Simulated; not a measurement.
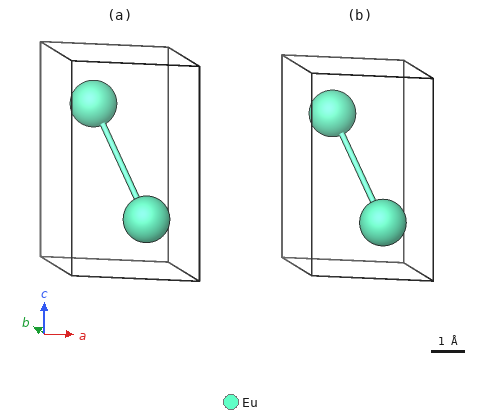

The structure of solid Eu (built on the hcp type) (coarse preliminary run) before (left) and after (right) a relaxation, at one scale.

Style: ball-and-stick. Shown: the cell of the calculation, slightly off an axis.

All numbers below come from an electronic-structure code, DFT PBE, scalar-relativistic, plane waves, PAW.

Input
```yaml
crystal:
  lattice:
    - [4.1067582141, 0.0, 0.0]
    - [-2.053379107, 3.5565569406, 0.0]
    - [0.0, 0.0, 6.707705083]
  atoms:
    - { symbol: Eu, position: [0.3333333333, 0.6666666667, 0.75], spin: 7.0 }
    - { symbol: Eu, position: [0.6666666667, 0.3333333333, 0.25], spin: 7.0 }
basis:
  ecutwfc: 420
  ecutrho_ratio: 4
kpoints:
  mp_grid: { grid: [6, 6, 4] }
hamiltonian:
  xc: pbe
scf:
  occupations: { method: gaussian, width: 0.05 }
output:
  forces: true
  stress: true
  eigenvalues: true
  populations: true
magnetization:
  spin_polarized: true
relax:
  f_tol: 0.03
  max_steps: 60
  cell: { stress_tol: 0.3 }
```

What changed between the two?

No atom moves by more than 0.005 Å relative to the cell. The volume changes by −14.6 %, with a = b 4.107 → 3.911 Å (−4.8 %), c 6.708 → 6.319 Å (−5.8 %). Near-neighbour distances that change, for instance: Eu1–Eu2 4.107 → 3.884 Å, Eu1–Eu1 4.107 → 3.911 Å. The space group stays P6_3/mmc (No. 194). After 3 accepted moves (4 points after the start) the energy has fallen by 41.3 meV per atom. All forces vanish by symmetry, so only the cell relaxes. The pressure goes from −1.66 to −0.07 GPa. The SCF was repeated once at an unchanged geometry on a basis and grid sized afresh for the cell, which shifted the energy by 2.8 meV per atom at most. The run took about 40 core-seconds on a shared host.

Limits of the set-up: 4f states are treated without a Hubbard U.
